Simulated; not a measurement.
Geometry relaxation, with input and output: CH$_{5}$NSi$_{2}$ (part 1 of 2)

The run: geometry relaxation of CH$_{5}$NSi$_{2}$, SMILES N=C=[SiH][SiH3]. Method and program: RKS PBE-D4/6-31G.

It belongs to a series of runs on one base structure; here: start relaxed. Figures and captions count atoms from 1; the log counts them from 0 in places.

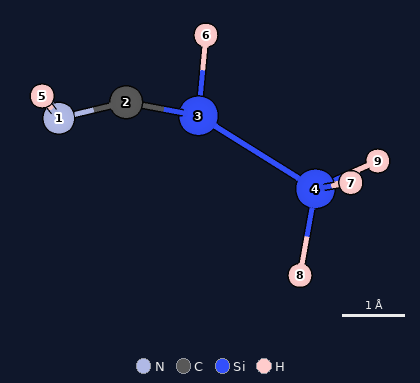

The structure as given in the input (ball-and-stick view, seen at a tilt; atoms are numbered from 1 in the order of the input).

### Results in brief

| quantity | value |
| --- | --- |
| outcome | converged |
| total energy | −18347.4081 eV |
| mean-field energy | −18347.2050 eV |
| largest force (length of the vector) at the end | 0.013 eV/Å |
| hardware | 1 thread of Arm Neoverse V2, 24 GiB of memory available, shared host |
| wall time | 43 s |
| peak memory | 0.13 GiB |

### The input
```yaml
crystal:
  periodic: [false, false, false]
  atoms:
    - { symbol: "N", position_ang: [1.77903, 1.24618, -1.86506] }
    - { symbol: C, position_ang: [0.76553, 1.02879, -1.20738] }
    - { symbol: Si, position_ang: [0.00822, 0.81815, 0.38637] }
    - { symbol: Si, position_ang: [-0.7213, -1.21744, 1.11333] }
    - { symbol: H, position_ang: [1.74559, 1.23025, -2.88121] }
    - { symbol: H, position_ang: [-0.91494, 1.95054, 0.51624] }
    - { symbol: H, position_ang: [-1.25414, -2.08908, 0.06357] }
    - { symbol: H, position_ang: [0.37833, -1.93359, 1.76851] }
    - { symbol: H, position_ang: [-1.78632, -1.03381, 2.10563] }
basis:
  gaussian: { orbitals: "6-31G" }
hamiltonian:
  xc: pbe
  dispersion: d4
relax:
  f_tol: 0.02
  max_steps: 40
```

Run as:
```bash
dft run input.yaml --threads 1 --pin off --max-ram 2048MiB --backend cpu --events-out ev --progress --plain --runs-dir out
```

### Output
```
The last accepted step is kept in [file] (removed where the run ends without a failure and the disk answers)
Engine: dft, aarch64-unknown-linux-gnu
Functional definition: PBE
  parameter kappa = 0.804
  parameter beta = 0.06672455060314922
  exchange = pbe_x(kappa = kappa, mu = beta*pi^2/3)
  correlation = pbe_c(beta = beta)
743 factors; integrals over basis functions are off by at most 1.7e-4 eV
mean field evaluation 1: about -18340.1270 eV, gradient 5.0e1 eV
mean field evaluation 2: about -18299.1724 eV, gradient 1.2e2 eV
mean field evaluation 4: about -18344.5085 eV, gradient 2.8e1 eV
mean field evaluation 8: about -18346.7687 eV, gradient 9.0e-2 eV
mean field evaluation 16: about -18346.7626 eV, gradient 4.7e-5 eV
mean field -18346.76255652 eV, -674.2310880699 hartree, gradient 4.7e-5 eV, S^2 0.000000; 0 other end points of the search recorded, 0 dependent functions left out
the calculation of the forces begins
reference -18346.76259416 eV, -674.2310894530 hartree; 23, 23 occupied and 31, 31 virtual orbitals, 743 factors
relax step   1: F+E_penalty+E_count = -18346.95967449 eV  Δ(F+E_penalty+E_count) = +0.000e0 eV  max|allowed force component| = 1.130e0 eV/Å  Δτ_max = 0.0000 Å  (25 SCF iters, accepted)
these checks for a lower state are left out or cut short: starts, cluster_reference, orbital_swaps, neighbouring_geometries, increment
743 factors; integrals over basis functions are off by at most 1.7e-4 eV
mean field -18346.98864159 eV, -674.2393965428 hartree, gradient 1.5e-5 eV, S^2 0.000000; 0 other end points of the search recorded, 0 dependent functions left out
[... from here on the field's lines of each further geometry are left out, up to the last ...]
relax step   2: F+E_penalty+E_count = -18347.18503938 eV  Δ(F+E_penalty+E_count) = -2.254e-1 eV  max|allowed force component| = 1.122e0 eV/Å  Δτ_max = 0.1642 Å  (28 SCF iters, accepted)
relax step   3: F+E_penalty+E_count = -18347.09563509 eV  Δ(F+E_penalty+E_count) = +8.940e-2 eV  max|allowed force component| = 2.583e0 eV/Å  Δτ_max = 0.1854 Å  (29 SCF iters, rejected (line search))
relax step   4: F+E_penalty+E_count = -18347.21899026 eV  Δ(F+E_penalty+E_count) = -3.395e-2 eV  max|allowed force component| = 1.635e0 eV/Å  Δτ_max = 0.0919 Å  (29 SCF iters, accepted)
relax step   5: F+E_penalty+E_count = -18347.31199805 eV  Δ(F+E_penalty+E_count) = -9.301e-2 eV  max|allowed force component| = 9.782e-1 eV/Å  Δτ_max = 0.1000 Å  (29 SCF iters, accepted)
relax step   6: F+E_penalty+E_count = -18347.36682025 eV  Δ(F+E_penalty+E_count) = -5.482e-2 eV  max|allowed force component| = 3.950e-1 eV/Å  Δτ_max = 0.1500 Å  (29 SCF iters, accepted)
relax step   7: F+E_penalty+E_count = -18347.36348029 eV  Δ(F+E_penalty+E_count) = +3.340e-3 eV  max|allowed force component| = 3.389e-1 eV/Å  Δτ_max = 0.1884 Å  (29 SCF iters, rejected (line search))
relax step   8: F+E_penalty+E_count = -18347.38856161 eV  Δ(F+E_penalty+E_count) = -2.174e-2 eV  max|allowed force component| = 2.601e-1 eV/Å  Δτ_max = 0.0941 Å  (30 SCF iters, accepted)
relax step   9: F+E_penalty+E_count = -18347.39474716 eV  Δ(F+E_penalty+E_count) = -6.186e-3 eV  max|allowed force component| = 2.694e-1 eV/Å  Δτ_max = 0.0982 Å  (29 SCF iters, accepted)
relax step  10: F+E_penalty+E_count = -18347.40024400 eV  Δ(F+E_penalty+E_count) = -5.497e-3 eV  max|allowed force component| = 1.267e-1 eV/Å  Δτ_max = 0.0392 Å  (24 SCF iters, accepted)
relax step  11: F+E_penalty+E_count = -18347.39011819 eV  Δ(F+E_penalty+E_count) = +1.013e-2 eV  max|allowed force component| = 3.293e-1 eV/Å  Δτ_max = 0.1245 Å  (29 SCF iters, rejected (line search))
relax step  12: F+E_penalty+E_count = -18347.40432820 eV  Δ(F+E_penalty+E_count) = -4.084e-3 eV  max|allowed force component| = 2.556e-2 eV/Å  Δτ_max = 0.0623 Å  (25 SCF iters, accepted)
relax step  13: F+E_penalty+E_count = -18347.40564989 eV  Δ(F+E_penalty+E_count) = -1.322e-3 eV  max|allowed force component| = 3.866e-2 eV/Å  Δτ_max = 0.0757 Å  (25 SCF iters, accepted)
relax step  14: F+E_penalty+E_count = -18347.40674297 eV  Δ(F+E_penalty+E_count) = -1.093e-3 eV  max|allowed force component| = 3.383e-2 eV/Å  Δτ_max = 0.0446 Å  (26 SCF iters, accepted)
relax step  15: F+E_penalty+E_count = -18347.40714801 eV  Δ(F+E_penalty+E_count) = -4.050e-4 eV  max|allowed force component| = 6.378e-2 eV/Å  Δτ_max = 0.0985 Å  (25 SCF iters, accepted)
relax step  16: F+E_penalty+E_count = -18347.40773350 eV  Δ(F+E_penalty+E_count) = -5.855e-4 eV  max|allowed force component| = 3.650e-2 eV/Å  Δτ_max = 0.0135 Å  (25 SCF iters, accepted)
relax step  17: F+E_penalty+E_count = -18347.40777053 eV  Δ(F+E_penalty+E_count) = -3.703e-5 eV  max|allowed force component| = 9.803e-2 eV/Å  Δτ_max = 0.0099 Å  (26 SCF iters, accepted)
relax step  18: F+E_penalty+E_count = -18347.40792312 eV  Δ(F+E_penalty+E_count) = -1.526e-4 eV  max|allowed force component| = 3.310e-2 eV/Å  Δτ_max = 0.0092 Å  (22 SCF iters, accepted)
the calculation of the forces begins
reference -18347.20502303 eV, -674.2473484140 hartree; 23, 23 occupied and 31, 31 virtual orbitals, 743 factors
relax step  19: F+E_penalty+E_count = -18347.40802576 eV  Δ(F+E_penalty+E_count) = -1.026e-4 eV  max|allowed force component| = 1.051e-2 eV/Å  Δτ_max = 0.0102 Å  (23 SCF iters, accepted)
743 factors; integrals over basis functions are off by at most 1.8e-4 eV
mean field evaluation 128: about -18343.2086 eV, gradient 4.1e1 eV
```

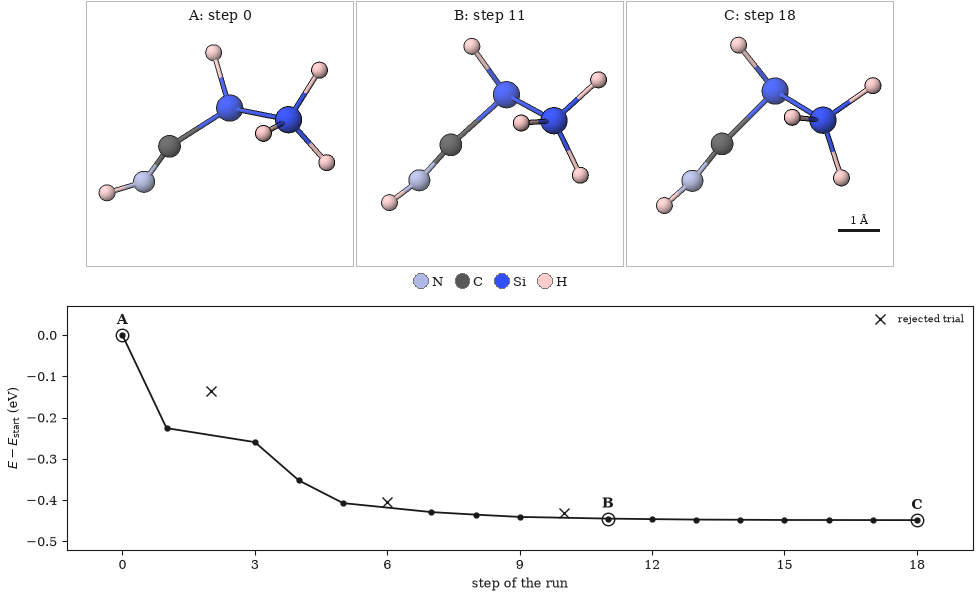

Frames of the relaxation (ball-and-stick view, seen at a tilt) above the curves, on which the letters mark them (the first geometry is step 0 here and step 1 in the log).

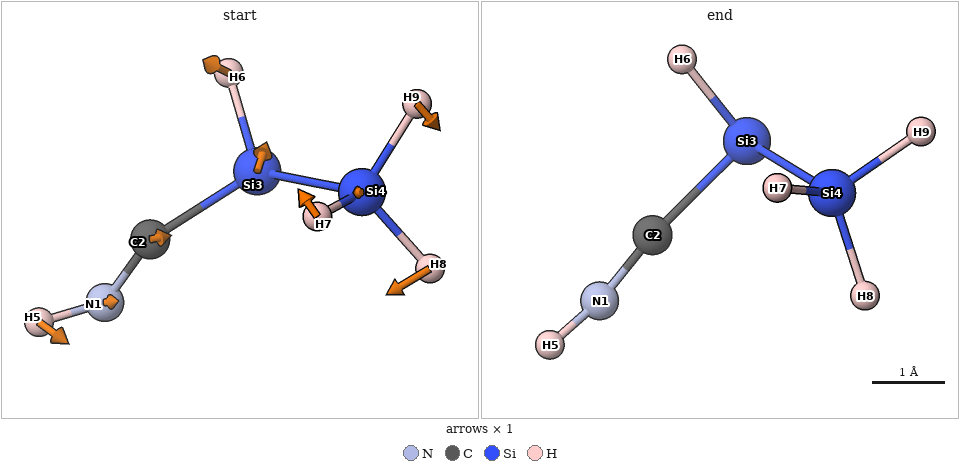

Before (left) and after (right) the relaxation, at one scale (ball-and-stick view, seen at a tilt). The orange arrows give the displacements, at true length. H8 moves most after the best rigid fit: 0.73 Å. By element the largest moves are H 0.73 Å, Si 0.57 Å, C 0.35 Å, N 0.25 Å. Among the contacts that change: Si3–Si4 2.281 → 2.408 Å, C2–Si3 1.777 → 1.864 Å, Si3–H6 1.467 → 1.542 Å, Si4–H7 1.465 → 1.520 Å. Among the angles that change: C2–Si3–Si4 121.9° → 95.8°, C2–N1–H5 120.4° → 141.1°, N1–C2–Si3 148.6° → 162.4°. Over 18 geometry steps the energy falls by 0.448 eV. Largest force component: 1.1 eV/Å at the start, 0.011 eV/Å at the end. The line search rejected the trial steps at points 2, 6, 10 (counted from 0) and went back. (Atoms are counted from 1 in the order of the input.)

```
mean field -18347.20498549 eV, -674.2473470347 hartree, gradient 1.4e-5 eV, S^2 0.000000; 1 other end points of the search recorded, 0 dependent functions left out
the calculation of the forces begins
reference -18347.20502303 eV, -674.2473484140 hartree; 23, 23 occupied and 31, 31 virtual orbitals, 743 factors
Total energy: -18347.40806329 eV, -674.2548100061 hartree
Atom 0 at     1.689510     1.048938    -1.717141 Å, force     0.003005     0.008624     0.008276 eV/Å
Atom 1 at     0.827452     1.024704    -0.865336 Å, force    -0.006996    -0.000525    -0.000914 eV/Å
Atom 2 at    -0.087830     1.245844     0.743287 Å, force    -0.006464     0.000723    -0.002552 eV/Å
Atom 3 at    -0.659288    -1.076798     1.017238 Å, force    -0.005775    -0.006809     0.008948 eV/Å
Atom 4 at     1.884856     0.706560    -2.652290 Å, force     0.004212    -0.006591    -0.010305 eV/Å
Atom 5 at    -1.342675     1.873637     0.104143 Å, force     0.007606    -0.003602     0.003571 eV/Å
Atom 6 at    -1.560049    -1.676554    -0.049825 Å, force     0.005287     0.003185     0.006275 eV/Å
Atom 7 at     0.611037    -1.905834     1.069159 Å, force    -0.006745     0.004503    -0.002794 eV/Å
Atom 8 at    -1.363014    -1.240507     2.350766 Å, force     0.005869     0.000493    -0.010507 eV/Å
Dipole moment:     0.195805    -0.110772    -0.699146 e Å
```

### Trajectory as extended XYZ (Å, eV, eV/Å), 19 frames, from step=1 to step=19
```
9
Properties=species:S:1:pos:R:3:forces:R:3 step=1 energy=-18346.95967
N     1.7790    1.2462   -1.8651    0.4269   0.1739  -0.7666
C     0.7655    1.0288   -1.2074   -0.0536  -0.3907   1.1298
Si    0.0082    0.8182    0.3864    0.3026   0.4018   0.3780
Si   -0.7213   -1.2174    1.1133   -0.0340  -0.0754  -0.2184
H     1.7456    1.2303   -2.8812    0.3081   0.0727  -0.8784
H    -0.9149    1.9505    0.5162   -0.6918   0.5785   0.0964
H    -1.2541   -2.0891    0.0636   -0.3257  -0.5750  -0.6906
H     0.3783   -1.9336    1.7685    0.6520  -0.4155   0.3673
H    -1.7863   -1.0338    2.1056   -0.5843   0.2296   0.5825
9
Properties=species:S:1:pos:R:3:forces:R:3 step=2 energy=-18347.18504
N     1.7624    1.2847   -1.8853   -1.0407  -0.8030  -0.1553
C     0.8151    0.9722   -1.1284    1.1218   0.7736  -0.3057
Si    0.0549    0.9249    0.5020    0.0346  -0.0912   0.3384
Si   -0.7076   -1.2251    1.0717    0.0526   0.1177   0.0193
H     1.7049    1.1095   -2.9118    0.1745   0.2354   0.2121
H    -1.0101    1.9956    0.5419   -0.2138   0.0221  -0.1925
H    -1.2388   -2.1162   -0.0134   -0.1021  -0.0625  -0.2349
H     0.4134   -1.9580    1.7451    0.1612  -0.1603   0.1270
H    -1.7942   -0.9876    2.0781   -0.1882  -0.0319   0.1916
9
Properties=species:S:1:pos:R:3:forces:R:3 step=3 energy=-18347.09564 accepted=F
N     1.8343    1.1140   -1.8799   -2.5833   0.3494  -0.5870
C     0.8437    0.9948   -1.0934    2.0176   0.2700  -1.0035
Si    0.1036    0.9942    0.5664   -0.4762  -0.0275   0.2450
Si   -0.6863   -1.1978    1.0972   -0.0614  -0.0692  -0.0987
H     1.6178    1.1797   -2.9443    0.6580  -0.4661   1.4930
H    -1.1153    1.9497    0.4663    0.4183  -0.1627  -0.0571
H    -1.2161   -2.0076   -0.0839    0.0301   0.0823   0.1336
H     0.4210   -2.0047    1.7558   -0.0602   0.0564  -0.0577
H    -1.8026   -1.0224    2.1157    0.0571  -0.0326  -0.0677
```
